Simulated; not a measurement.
# InSe and InTe side by side

InSe and InTe in single layers of one structure, both computed with PBE and spin–orbit coupling. They differ in one element alone, Se and Te, which stand in one column of the periodic table. Each panel has its zero at its own valence-band top.

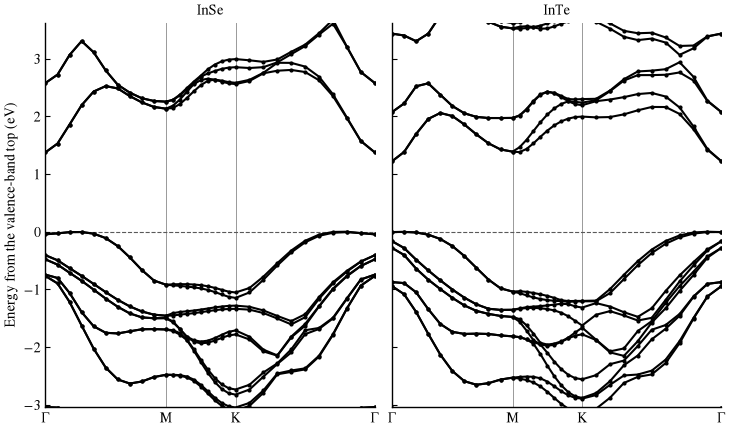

| compound | a (Å) | gap on the path (eV) | kind | valence top | conduction bottom |
| --- | --- | --- | --- | --- | --- |
| InSe | 4.09 | 1.38 | indirect | between Γ and K (about 20 % of the way from Γ) | Γ |
| InTe | 4.39 | 1.22 | nearly direct | between Γ and K (about 10 % of the way from Γ) | Γ |

From InSe to InTe the gap falls, from 1.38 to 1.22 eV. InSe is indirect and InTe is nearly direct. Spin–orbit coupling is included.

What the underlying runs cost (SCF and bands, PBE, spin-orbit, 4 atoms, k-mesh 6×6×1, cutoff 420 eV), on shared hosts:

| formula | hardware | wall time |
| --- | --- | --- |
| InSe | 1 × NVIDIA H100 80GB HBM3 (shared by up to 6 runs) with 2 threads of AMD EPYC 7R13 (Zen 3) | 11 s |
| InTe | 1 × NVIDIA H100 80GB HBM3 (shared by up to 6 runs) with 3 threads of AMD EPYC 7R13 (Zen 3) | 15 s |
